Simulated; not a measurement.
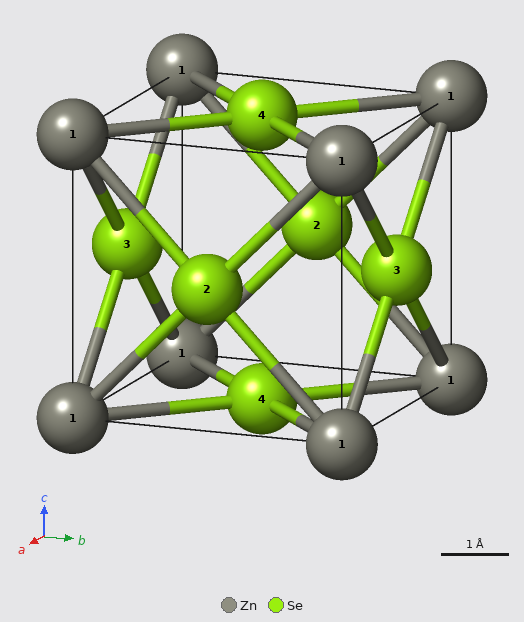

**Figure 1.** The starting structure (ball-and-stick view of the cell of the calculation, seen slightly off an axis; atoms are numbered from 1 in the order of the input).

Run report: ZnSe$_{3}$, geometry relaxation (part 1 of 2)

The run: geometry relaxation of ZnSe$_{3}$ (P4/mmm, 4 atoms in the cell). Method and program: DFT PBE, scalar-relativistic, plane waves, PAW.

The structure was made by a generator, so it may or may not be a known phase. The run did not end well. Figures and captions count atoms from 1; the log counts them from 0 in places.

## The input
```yaml
crystal:
  lattice:
    - [4.34157758, 0.0, 0.0]
    - [0.0, 4.34157758, 0.0]
    - [0.0, 0.0, 4.36481134]
  atoms:
    - { symbol: Zn, position: [0.0, 0.0, 0.0] }
    - { symbol: Se, position: [0.0, 0.5, 0.5] }
    - { symbol: Se, position: [0.5, 0.0, 0.5] }
    - { symbol: Se, position: [0.5, 0.5, 0.0] }
basis:
  ecutwfc: 420
kpoints:
  mp_grid: { grid: [10, 10, 10] }
hamiltonian:
  xc: pbe
scf:
  occupations: { method: gaussian, width: 0.1 }
output:
  forces: true
  stress: true
  eigenvalues: true
  write_density: true
  write_potential: true
  elf: true
  volumetric_format: npy
relax:
  adjacent_minimum: "off"
  f_tol: 0.01
  max_steps: 80
  cell: { stress_tol: 0.05 }
```

Hardware: 1 thread of Intel Xeon (Sapphire Rapids), 32 GiB of memory available, shared host.

Run as:
```bash
dft run input.yaml --threads 1 --pin off --max-ram 2560MiB --backend cpu --events-out ev --progress --plain --runs-dir out
```

## Log
```
Engine: dft, x86_64-unknown-linux-gnu
Pseudopotentials: kind: paw
Pseudopotential: Zn, paw, valence charge 12, recommended cutoff 420 eV (normal), Zn.paw
Pseudopotential: Se, paw, valence charge 16, recommended cutoff 420 eV (normal), Se.paw
Functional definition: PBE
  parameter kappa = 0.804
  parameter beta = 0.06672455060314922
  exchange = pbe_x(kappa = kappa, mu = beta*pi^2/3)
  correlation = pbe_c(beta = beta)
Crystal: 4 atoms, lattice volume = 82.274 Å³
Basis set: ecut = 420 eV, 1599 PW (Γ), exchange–correlation on 60×60×60 points (8 copies of the dense FFT grid, shifted against one another)
Bands: 36, of which v1, the nominal top of the filled ones, is band 30 counted from 1 (29 counted from 0)
Symmetry: 16 space group operations
Space group: P4/mmm (ITA 123), of the structure as read, at distance tolerance 4.3e-5 Å
k-points: 126 of 1000
Non-local potential: Zn, projectors of the file, l = 0: 2, l = 1: 2, l = 2: 3, l = 3: 1
Non-local potential: Se, projectors of the file, l = 0: 2, l = 1: 2, l = 2: 3, l = 3: 1
PAW form: soft (Blöchl's): semilocal exchange-correlation on the pseudo side does not see the compensation charge
PAW one-centre angular grid: Zn, 590 points (default); XC on 64 Gauss nodes
PAW one-centre angular grid: Se, 590 points (default); XC on 64 Gauss nodes
Initial density: superposition of atomic densities (neutral atoms: chi_scale 0, normalization atom), corrected by the library's trained network
Initial wavefunctions: pseudopotential atomic-orbital guess
Functional: x = pbe(κ = 0.804, μ = 0.2195149727645171), c = pbe(β = 0.06672455060314922)
SCF iter   1: F=—  HF=-19724.333108 eV  |F-HF|=—  |Δ(HF+E_count)|=         —  Δρ=3.26e-3  dr2=8.11e-3  ethr=1.77e-3  ⟨swp⟩=6.1  Hψ=17192  notcnv=0
preconditioner: auto → Kerker (q_TF=auto, 2.588 Å⁻¹)  [metal: Δε(μ)=0.018 eV  Ē_g=9.598 eV  σ=0.100 eV  W_gap=0.10  n_scr=26 (ndim 8)  ℏωp=22.4 eV  f_vac=0.000  D(μ)=2.44/eV (n_scr^D=18)]
SCF iter   2: F=—  HF=-19724.331037 eV  |F-HF|=—  |Δ(HF+E_count)|=   2.07e-3  Δρ=1.75e-3  dr2=3.03e-3  ethr=1.35e-5  ⟨swp⟩=2.0  Hψ=6506  notcnv=0
SCF iter   3: F=—  HF=-19724.330839 eV  |F-HF|=—  |Δ(HF+E_count)|=   1.98e-4  Δρ=1.05e-3  dr2=6.55e-4  ethr=5.06e-6  ⟨swp⟩=2.7  Hψ=8372  notcnv=0  defer=5
SCF iter   4: F=—  HF=-19724.330469 eV  |F-HF|=—  |Δ(HF+E_count)|=   3.70e-4  Δρ=3.35e-4  dr2=9.78e-5  ethr=1.09e-6  ⟨swp⟩=2.8  Hψ=8793  notcnv=0
SCF iter   5: F=—  HF=-19724.330362 eV  |F-HF|=—  |Δ(HF+E_count)|=   1.07e-4  Δρ=1.83e-4  dr2=2.74e-5  ethr=1.63e-7  ⟨swp⟩=2.0  Hψ=8160  notcnv=0  defer=4
SCF iter   6: F=—  HF=-19724.330365 eV  |F-HF|=—  |Δ(HF+E_count)|=   3.02e-6  Δρ=6.70e-5  dr2=4.28e-6  ethr=4.57e-8  ⟨swp⟩=2.0  Hψ=5441  notcnv=0  defer=2
SCF iter   7: F=—  HF=-19724.330365 eV  |F-HF|=—  |Δ(HF+E_count)|=   8.74e-8  Δρ=2.23e-5  dr2=8.95e-7  ethr=7.13e-9  ⟨swp⟩=2.8  Hψ=8955  notcnv=0  defer=3
SCF iter   8: F=-19724.330365 eV  HF=-19724.330365 eV  |F-HF|=4.84e-8  |Δ(HF+E_count)|=   4.62e-8  Δρ=5.03e-6  dr2=6.37e-8  ethr=1.67e-10  ⟨swp⟩=8.7  Hψ=31730  notcnv=0
SCF 1 converged in 8 iterations: F = -19724.330365 eV  dr2 = 6.37e-8
  greatest PAW one-centre occupation: 1.000 electrons in one spin orbital (limit 2), on the Se atom at site 1 (counted from 0), in its partial waves of l = 2
relax step   1: F+E_penalty+E_count = -19724.33036519 eV  Δ(F+E_penalty+E_count) = +0.000e0 eV  max|allowed force component| = 2.317e-30 eV/Å  Δτ_max = 0.0000 Å  P = -0.923 GPa  Ω = 82.274 Å³  (8 SCF iters, dr2 threshold 1.00e-7 eV, accepted)
Crystal: 4 atoms, lattice volume = 80.508 Å³
Basis set: ecut = 420 eV, 1567 PW (Γ), exchange–correlation on 60×60×60 points (8 copies of the dense FFT grid, shifted against one another)
Initial density: handed on by an earlier stage of this run
Initial wavefunctions: those handed on with the density
iter 1 solved again at ethr=3.01e-6 eV; its pass at ethr=3.10e-3 eV (dr2=1.81e-3 eV) is discarded
SCF iter   1: F=—  HF=-19724.334874 eV  |F-HF|=—  |Δ(HF+E_count)|=         —  Δρ=9.05e-4  dr2=1.80e-3  ethr=3.01e-6  ⟨swp⟩=1.5  Hψ=20580  notcnv=0
preconditioner: auto → Kerker (q_TF=auto, 2.598 Å⁻¹)  [metal: Δε(μ)=0.011 eV  Ē_g=9.713 eV  σ=0.100 eV  W_gap=0.06  n_scr=26 (ndim 8)  ℏωp=22.7 eV  f_vac=0.000  D(μ)=2.56/eV (n_scr^D=18)]
SCF iter   2: F=—  HF=-19724.334529 eV  |F-HF|=—  |Δ(HF+E_count)|=   3.45e-4  Δρ=4.61e-4  dr2=4.60e-4  ethr=3.00e-6  ⟨swp⟩=2.0  Hψ=5402  notcnv=0
SCF iter   3: F=—  HF=-19724.334418 eV  |F-HF|=—  |Δ(HF+E_count)|=   1.11e-4  Δρ=3.05e-4  dr2=1.81e-4  ethr=7.67e-7  ⟨swp⟩=2.0  Hψ=5203  notcnv=0
SCF iter   4: F=—  HF=-19724.334274 eV  |F-HF|=—  |Δ(HF+E_count)|=   1.44e-4  Δρ=1.09e-4  dr2=9.48e-6  ethr=3.01e-7  ⟨swp⟩=2.0  Hψ=5937  notcnv=0
SCF iter   5: F=—  HF=-19724.334275 eV  |F-HF|=—  |Δ(HF+E_count)|=   1.12e-6  Δρ=2.64e-5  dr2=8.30e-7  ethr=1.58e-8  ⟨swp⟩=2.1  Hψ=6374  notcnv=0
SCF iter   6: F=-19724.334275 eV  HF=-19724.334275 eV  |F-HF|=5.06e-8  |Δ(HF+E_count)|=   8.90e-8  Δρ=1.35e-5  dr2=2.11e-7  ethr=6.67e-10  ⟨swp⟩=9.6  Hψ=39157  notcnv=0
SCF 2 converged in 6 iterations: F = -19724.334275 eV  dr2 = 2.11e-7
relax step   2: F+E_penalty+E_count = -19724.33427483 eV  Δ(F+E_penalty+E_count) = -3.910e-3 eV  max|allowed force component| = 5.423e-30 eV/Å  Δτ_max = 0.0000 Å  P = +0.405 GPa  Ω = 80.508 Å³  energy of the carried Pulay correction = +2.985e-4 eV  (6 SCF iters, dr2 threshold 4.00e-7 eV, accepted)
[... from here on the SCF iterations and repeated set-up lines of each step are left out, up to the last step ...]
SCF 3 converged in 5 iterations: F = -19724.335880 eV  dr2 = 2.10e-7
relax step   3: F+E_penalty+E_count = -19724.33587991 eV  Δ(F+E_penalty+E_count) = -1.605e-3 eV  max|allowed force component| = 3.703e-29 eV/Å  Δτ_max = 0.0000 Å  P = +0.099 GPa  Ω = 80.894 Å³  energy of the carried Pulay correction = +2.329e-4 eV  (5 SCF iters, dr2 threshold 4.00e-7 eV, accepted)
SCF 4 converged in 8 iterations: F = -19724.370073 eV  dr2 = 8.75e-8
relax step   4: F+E_penalty+E_count = -19724.37007278 eV  Δ(F+E_penalty+E_count) = -3.419e-2 eV  max|allowed force component| = 9.072e-30 eV/Å  Δτ_max = 0.0000 Å  P = -1.657 GPa  Ω = 83.281 Å³  energy of the carried Pulay correction = -1.665e-4 eV  (8 SCF iters, dr2 threshold 4.00e-7 eV, accepted)
SCF 5 converged in 8 iterations: F = -19724.496388 eV  dr2 = 1.85e-7
relax step   5: F+E_penalty+E_count = -19724.49638832 eV  Δ(F+E_penalty+E_count) = -1.263e-1 eV  max|allowed force component| = 4.437e-31 eV/Å  Δτ_max = 0.0000 Å  P = -1.745 GPa  Ω = 83.455 Å³  energy of the carried Pulay correction = -1.940e-4 eV  (8 SCF iters, dr2 threshold 4.00e-7 eV, accepted)
SCF 6 converged in 8 iterations: F = -19724.677165 eV  dr2 = 3.42e-8
relax step   6: F+E_penalty+E_count = -19724.67716501 eV  Δ(F+E_penalty+E_count) = -1.808e-1 eV  max|allowed force component| = 1.775e-30 eV/Å  Δτ_max = 0.0000 Å  P = -0.994 GPa  Ω = 82.723 Å³  energy of the carried Pulay correction = -7.156e-5 eV  (8 SCF iters, dr2 threshold 4.00e-7 eV, accepted)
SCF 7 converged in 8 iterations: F = -19724.876593 eV  dr2 = 1.01e-7
relax step   7: F+E_penalty+E_count = -19724.87659335 eV  Δ(F+E_penalty+E_count) = -1.994e-1 eV  max|allowed force component| = 3.451e-31 eV/Å  Δτ_max = 0.0000 Å  P = -0.030 GPa  Ω = 81.875 Å³  energy of the carried Pulay correction = +7.158e-5 eV  (8 SCF iters, dr2 threshold 4.00e-7 eV, accepted)
SCF 8 converged in 8 iterations: F = -19725.089418 eV  dr2 = 7.50e-8
relax step   8: F+E_penalty+E_count = -19725.08941839 eV  Δ(F+E_penalty+E_count) = -2.128e-1 eV  max|allowed force component| = 2.219e-31 eV/Å  Δτ_max = 0.0000 Å  P = +1.010 GPa  Ω = 81.182 Å³  energy of the carried Pulay correction = +1.897e-4 eV  (8 SCF iters, dr2 threshold 4.00e-7 eV, accepted)
SCF 9 converged in 9 iterations: F = -19725.249416 eV  dr2 = 7.15e-8
relax step   9: F+E_penalty+E_count = -19725.24941582 eV  Δ(F+E_penalty+E_count) = -1.600e-1 eV  max|allowed force component| = 1.183e-30 eV/Å  Δτ_max = 0.0000 Å  P = +1.589 GPa  Ω = 80.996 Å³  energy of the carried Pulay correction = +2.225e-4 eV  (9 SCF iters, dr2 threshold 4.00e-7 eV, accepted)
SCF 10 converged in 8 iterations: F = -19725.316966 eV  dr2 = 1.36e-7
relax step  10: F+E_penalty+E_count = -19725.31696637 eV  Δ(F+E_penalty+E_count) = -6.755e-2 eV  max|allowed force component| = 1.282e-30 eV/Å  Δτ_max = 0.0000 Å  P = +0.601 GPa  Ω = 82.140 Å³  energy of the carried Pulay correction = +3.067e-5 eV  (8 SCF iters, dr2 threshold 4.00e-7 eV, accepted)
SCF 11 converged in 6 iterations: F = -19725.318149 eV  dr2 = 1.38e-8
relax step  11: F+E_penalty+E_count = -19725.31814946 eV  Δ(F+E_penalty+E_count) = -1.183e-3 eV  max|allowed force component| = 4.684e-31 eV/Å  Δτ_max = 0.0000 Å  P = +0.062 GPa  Ω = 82.658 Å³  energy of the carried Pulay correction = -5.571e-5 eV  (6 SCF iters, dr2 threshold 4.00e-7 eV, accepted)
SCF 12 converged in 6 iterations: F = -19725.318153 eV  dr2 = 3.35e-9
relax step  12: F+E_penalty+E_count = -19725.31815262 eV  Δ(F+E_penalty+E_count) = -3.153e-6 eV  max|allowed force component| = 4.191e-31 eV/Å  Δτ_max = 0.0000 Å  P = -0.001 GPa  Ω = 82.717 Å³  energy of the carried Pulay correction = -6.551e-5 eV  (6 SCF iters, dr2 threshold 1.42e-8 eV, accepted)
SCF 13 converged in 11 iterations: F = -19725.531836 eV  dr2 = 2.62e-11
relax step  13: F+E_penalty+E_count = -19725.53183583 eV  Δ(F+E_penalty+E_count) = -2.137e-1 eV  max|allowed force component| = 1.726e-31 eV/Å  Δτ_max = 0.0000 Å  P = +2.784 GPa  Ω = 82.717 Å³  stress off target by 7.74e0 GPa  SCF on the basis re-selected at this cell (its energy is not comparable with the rows above)  (11 SCF iters)
SCF 14 converged in 8 iterations: F = -19725.659406 eV  dr2 = 8.70e-8
relax step  14: F+E_penalty+E_count = -19725.65940596 eV  Δ(F+E_penalty+E_count) = -1.276e-1 eV  max|allowed force component| = 3.451e-31 eV/Å  Δτ_max = 0.0000 Å  P = +2.069 GPa  Ω = 85.062 Å³  energy of the carried Pulay correction = -4.241e-4 eV  (8 SCF iters, dr2 threshold 4.00e-7 eV, accepted)
SCF 15 converged in 8 iterations: F = -19725.762534 eV  dr2 = 1.08e-7
relax step  15: F+E_penalty+E_count = -19725.76253402 eV  Δ(F+E_penalty+E_count) = -1.031e-1 eV  max|allowed force component| = 3.944e-31 eV/Å  Δτ_max = 0.0000 Å  P = +1.488 GPa  Ω = 87.361 Å³  energy of the carried Pulay correction = -8.386e-4 eV  (8 SCF iters, dr2 threshold 4.00e-7 eV, accepted)
SCF 16 converged in 7 iterations: F = -19725.851908 eV  dr2 = 3.00e-7
relax step  16: F+E_penalty+E_count = -19725.85190843 eV  Δ(F+E_penalty+E_count) = -8.937e-2 eV  max|allowed force component| = 4.191e-29 eV/Å  Δτ_max = 0.0000 Å  P = +1.422 GPa  Ω = 89.177 Å³  energy of the carried Pulay correction = -1.151e-3 eV  (7 SCF iters, dr2 threshold 4.00e-7 eV, accepted)
SCF 17 converged in 7 iterations: F = -19725.925730 eV  dr2 = 3.33e-7
relax step  17: F+E_penalty+E_count = -19725.92573026 eV  Δ(F+E_penalty+E_count) = -7.382e-2 eV  max|allowed force component| = 2.282e-29 eV/Å  Δτ_max = 0.0000 Å  P = +1.255 GPa  Ω = 91.183 Å³  energy of the carried Pulay correction = -1.501e-3 eV  (7 SCF iters, dr2 threshold 4.00e-7 eV, accepted)
SCF 18 converged in 6 iterations: F = -19725.980380 eV  dr2 = 2.21e-7
relax step  18: F+E_penalty+E_count = -19725.98038041 eV  Δ(F+E_penalty+E_count) = -5.465e-2 eV  max|allowed force component| = 9.861e-32 eV/Å  Δτ_max = 0.0000 Å  P = +1.025 GPa  Ω = 93.489 Å³  energy of the carried Pulay correction = -1.909e-3 eV  (6 SCF iters, dr2 threshold 4.00e-7 eV, accepted)
SCF 19 converged in 7 iterations: F = -19726.010674 eV  dr2 = 4.16e-8
relax step  19: F+E_penalty+E_count = -19726.01067405 eV  Δ(F+E_penalty+E_count) = -3.029e-2 eV  max|allowed force component| = 1.060e-28 eV/Å  Δτ_max = 0.0000 Å  P = +0.412 GPa  Ω = 96.303 Å³  energy of the carried Pulay correction = -2.419e-3 eV  (7 SCF iters, dr2 threshold 4.00e-7 eV, accepted)
SCF 20 converged in 6 iterations: F = -19726.015507 eV  dr2 = 2.27e-8
relax step  20: F+E_penalty+E_count = -19726.01550664 eV  Δ(F+E_penalty+E_count) = -4.833e-3 eV  max|allowed force component| = 2.219e-31 eV/Å  Δτ_max = 0.0000 Å  P = -0.082 GPa  Ω = 98.203 Å³  energy of the carried Pulay correction = -2.764e-3 eV  (6 SCF iters, dr2 threshold 4.00e-7 eV, accepted)
SCF 21 converged in 6 iterations: F = -19726.015577 eV  dr2 = 1.35e-9
relax step  21: F+E_penalty+E_count = -19726.01557694 eV  Δ(F+E_penalty+E_count) = -7.030e-5 eV  max|allowed force component| = 8.872e-29 eV/Å  Δτ_max = 0.0000 Å  P = +0.077 GPa  Ω = 97.928 Å³  energy of the carried Pulay correction = -2.711e-3 eV  (6 SCF iters, dr2 threshold 1.84e-8 eV, accepted)
SCF 22 converged in 5 iterations: F = -19726.015593 eV  dr2 = 2.68e-9
relax step  22: F+E_penalty+E_count = -19726.01559266 eV  Δ(F+E_penalty+E_count) = -1.572e-5 eV  max|allowed force component| = 3.698e-31 eV/Å  Δτ_max = 0.0000 Å  P = -0.001 GPa  Ω = 98.015 Å³  energy of the carried Pulay correction = -2.729e-3 eV  (5 SCF iters, dr2 threshold 3.24e-8 eV, accepted)
SCF 23 converged in 9 iterations: F = -19726.064826 eV  dr2 = 6.68e-12
relax step  23: F+E_penalty+E_count = -19726.06482551 eV  Δ(F+E_penalty+E_count) = -4.923e-2 eV  max|allowed force component| = 1.726e-31 eV/Å  Δτ_max = 0.0000 Å  P = +0.732 GPa  Ω = 98.015 Å³  stress off target by 1.96e0 GPa  SCF on the basis re-selected at this cell (its energy is not comparable with the rows above)  (9 SCF iters)
SCF 24 converged in 7 iterations: F = -19726.093748 eV  dr2 = 6.57e-9
relax step  24: F+E_penalty+E_count = -19726.09374837 eV  Δ(F+E_penalty+E_count) = -2.892e-2 eV  max|allowed force component| = 2.958e-31 eV/Å  Δτ_max = 0.0000 Å  P = +0.596 GPa  Ω = 100.594 Å³  energy of the carried Pulay correction = -3.773e-4 eV  (7 SCF iters, dr2 threshold 4.00e-7 eV, accepted)
SCF 25 converged in 7 iterations: F = -19726.116081 eV  dr2 = 4.42e-9
relax step  25: F+E_penalty+E_count = -19726.11608140 eV  Δ(F+E_penalty+E_count) = -2.233e-2 eV  max|allowed force component| = 1.111e-28 eV/Å  Δτ_max = 0.0000 Å  P = +0.418 GPa  Ω = 103.429 Å³  energy of the carried Pulay correction = -8.036e-4 eV  (7 SCF iters, dr2 threshold 4.00e-7 eV, accepted)
SCF 26 converged in 7 iterations: F = -19726.131073 eV  dr2 = 3.04e-9
relax step  26: F+E_penalty+E_count = -19726.13107322 eV  Δ(F+E_penalty+E_count) = -1.499e-2 eV  max|allowed force component| = 3.205e-31 eV/Å  Δτ_max = 0.0000 Å  P = +0.261 GPa  Ω = 106.314 Å³  energy of the carried Pulay correction = -1.246e-3 eV  (7 SCF iters, dr2 threshold 4.00e-7 eV, accepted)
SCF 27 converged in 6 iterations: F = -19726.139911 eV  dr2 = 3.02e-7
relax step  27: F+E_penalty+E_count = -19726.13991147 eV  Δ(F+E_penalty+E_count) = -8.838e-3 eV  max|allowed force component| = 2.958e-31 eV/Å  Δτ_max = 0.0000 Å  P = +0.128 GPa  Ω = 109.205 Å³  energy of the carried Pulay correction = -1.696e-3 eV  (6 SCF iters, dr2 threshold 4.00e-7 eV, accepted)
SCF 28 converged in 6 iterations: F = -19726.143194 eV  dr2 = 2.46e-7
relax step  28: F+E_penalty+E_count = -19726.14319433 eV  Δ(F+E_penalty+E_count) = -3.283e-3 eV  max|allowed force component| = 7.396e-32 eV/Å  Δτ_max = 0.0000 Å  P = +0.015 GPa  Ω = 112.067 Å³  energy of the carried Pulay correction = -2.146e-3 eV  (6 SCF iters, dr2 threshold 3.34e-7 eV, accepted)
Crystal: 4 atoms, lattice volume = 112.522 Å³
Basis set: ecut = 420 eV, 2229 PW (Γ), exchange–correlation on 50×50×100 points (8 copies of the dense FFT grid, shifted against one another)
iter 1 solved again at ethr=1.29e-6 eV; its pass at ethr=3.10e-3 eV (dr2=7.74e-4 eV) is discarded
SCF iter   1: F=—  HF=-19726.143336 eV  |F-HF|=—  |Δ(HF+E_count)|=         —  Δρ=3.51e-4  dr2=8.13e-4  ethr=1.29e-6  ⟨swp⟩=2.5  Hψ=21538  notcnv=0
preconditioner: auto → LDOS  [insulator: Δε(μ)=0.348 eV  Ē_g=10.163 eV  σ=0.100 eV  W_gap=0.53  n_scr=30 (ndim 8)  ℏωp=19.2 eV  f_vac=0.226  D(μ)=2.10/eV (n_scr^D=8)  ε∞_Penn≈4.6  β→1.0]
SCF iter   2: F=—  HF=-19726.143261 eV  |F-HF|=—  |Δ(HF+E_count)|=   7.48e-5  Δρ=1.92e-4  dr2=2.34e-5  ethr=1.29e-6  ⟨swp⟩=2.0  Hψ=5151  notcnv=0
SCF iter   3: F=—  HF=-19726.143206 eV  |F-HF|=—  |Δ(HF+E_count)|=   5.48e-5  Δρ=2.07e-4  dr2=3.10e-5  ethr=3.91e-8  ⟨swp⟩=3.0  Hψ=6809  notcnv=0
SCF iter   4: F=—  HF=-19726.143191 eV  |F-HF|=—  |Δ(HF+E_count)|=   1.52e-5  Δρ=7.92e-6  dr2=3.55e-8  ethr=3.91e-8  ⟨swp⟩=3.0  Hψ=6120  notcnv=0
SCF iter   5: F=—  HF=-19726.143191 eV  |F-HF|=—  |Δ(HF+E_count)|=   1.64e-7  Δρ=1.38e-6  dr2=2.48e-9  ethr=1.07e-11  ⟨swp⟩=11.3  Hψ=37099  notcnv=0
SCF iter   6: F=-19726.143191 eV  HF=-19726.143191 eV  |F-HF|=6.00e-10  |Δ(HF+E_count)|=   9.84e-9  Δρ=9.18e-7  dr2=1.15e-9  ethr=4.14e-12  ⟨swp⟩=8.1  Hψ=26917  notcnv=0
SCF 29 converged in 6 iterations: F = -19726.143191 eV  dr2 = 1.15e-9
relax step  29: F+E_penalty+E_count = -19726.14319052 eV  Δ(F+E_penalty+E_count) = +3.818e-6 eV  max|allowed force component| = 1.726e-31 eV/Å  Δτ_max = 0.0000 Å  P = -0.001 GPa  Ω = 112.522 Å³  energy of the carried Pulay correction = -2.218e-3 eV  (6 SCF iters, dr2 threshold 6.42e-9 eV, accepted)
Basis set: ecut = 420 eV, 2229 PW (Γ), exchange–correlation on 50×50×120 points (8 copies of the dense FFT grid, shifted against one another)
iter 1 solved again at ethr=2.67e-7 eV; its pass at ethr=3.10e-3 eV (dr2=1.60e-4 eV) is discarded
SCF iter   1: F=—  HF=-19726.095008 eV  |F-HF|=—  |Δ(HF+E_count)|=         —  Δρ=1.49e-3  dr2=1.23e-4  ethr=2.67e-7  ⟨swp⟩=2.5  Hψ=26710  notcnv=0
```

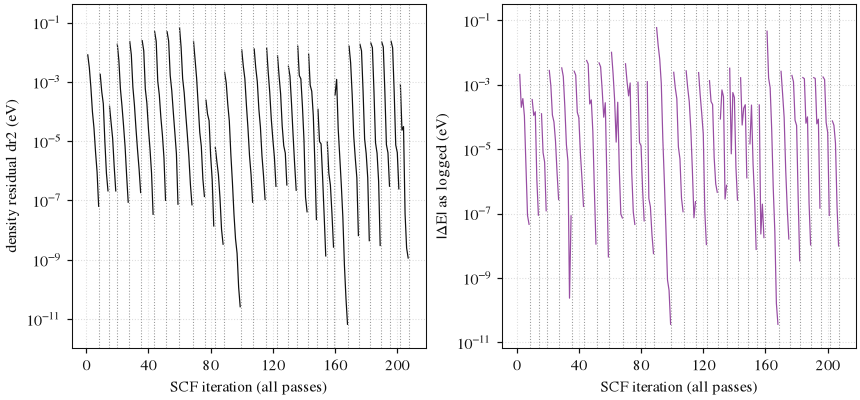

**Figure 2.** Convergence of the self-consistent field: density residual dr2 and size of the energy change against the SCF iteration. Dotted lines part the SCF passes that the log prints in full.

Cost: the PBE cell relaxation behind this (4 atoms in its input) was stopped at its time limit after 9.7 min of wall time on one thread of Intel Xeon Platinum 8488C (Sapphire Rapids). The machine was shared, and the program was a development build.
